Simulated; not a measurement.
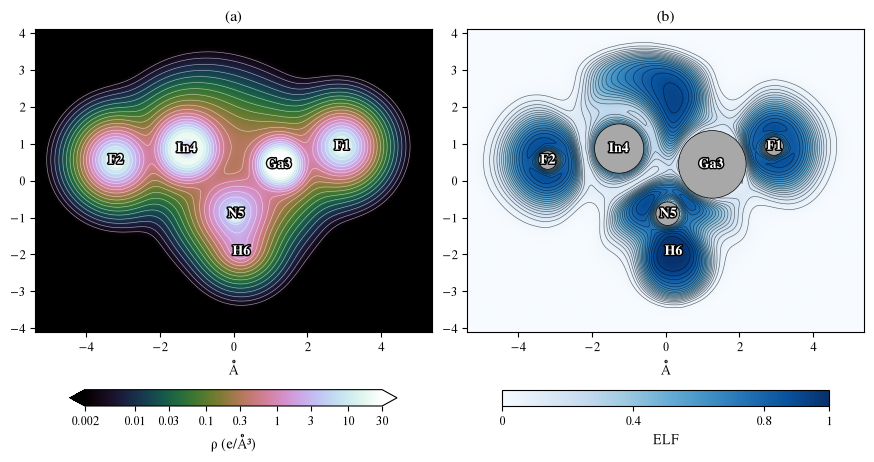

The picture shows: F$_{2}$GaHInN. (a) electron density; (b) ELF on the molecular plane. Grey discs cover the atomic cores in the ELF map.

Geometry: r2SCAN-D4/def2-SVP; core potentials replace the inner electrons of In.

Theory: isolated molecule in a Gaussian basis; Kohn-Sham density functional theory, functional PBE0.

Input file:

```
crystal:
  periodic: [false, false, false]
  atoms:
    - symbol: F
      position_ang: [-4.698214, -2.375559, 1.288097]
    - symbol: F
      position_ang: [-1.163888, 0.788609, -2.623574]
    - symbol: Ga
      position_ang: [-3.417759, -1.532213, 0.449921]
    - symbol: In
      position_ang: [-2.434951, -0.199404, -1.503679]
    - symbol: "N"
      position_ang: [-1.703542, -0.975846, 0.422060]
    - symbol: H
      position_ang: [-0.960948, -1.105244, 1.118988]
basis:
  gaussian: {orbitals: def2-TZVPD}
hamiltonian: {xc: {name: PBE0}}
output: {forces: true, orbitals: {seedname: orbitals}}
```

Run with:

```sh
dft run input.yaml --threads 2 --pin off --max-ram 4350MiB --events-out events.jsonl --progress --plain --runs-dir runs
```

Question: Interpret the plot.

Answer:
- Atoms in the plane: F, Ga, In, N and H.
- Ga–F (1.75 Å): the density is about 0.92 e/Å³ at the midpoint; the ELF peaks at about 0.80 in the valence shell of F, 0.5 Å from its nucleus, and is about 0.15 at the midpoint.
- Ga–N (1.80 Å): ρ is about 0.95 e/Å³ halfway; the ELF peaks at about 0.80 in the valence shell of N, 0.6 Å from its nucleus, and is about 0.30 at the midpoint.
- In–F (1.96 Å): ρ is about 0.77 e/Å³ halfway; the ELF peaks at about 0.80 in the valence shell of F, 0.5 Å from its nucleus, and drops to about 0.15 between the two atoms.
- In–N (2.20 Å): ρ at the midpoint is about 0.51 e/Å³; the ELF peaks at about 0.85 in the valence shell of N, 0.6 Å from its nucleus, and drops to about 0.15 between the two atoms.
- In–Ga (2.56 Å): ρ is about 0.35 e/Å³ halfway; the ELF is about 0.30 at the midpoint.
- The ELF also peaks beside F2 and F1, away from the bonds: lone-pair regions.

Run time: the run behind this (6 atoms in its input) took 6.3 s (wall time) on 2 threads of Intel Xeon 6975P-C (Granite Rapids). The host was shared, and the program was a development build.
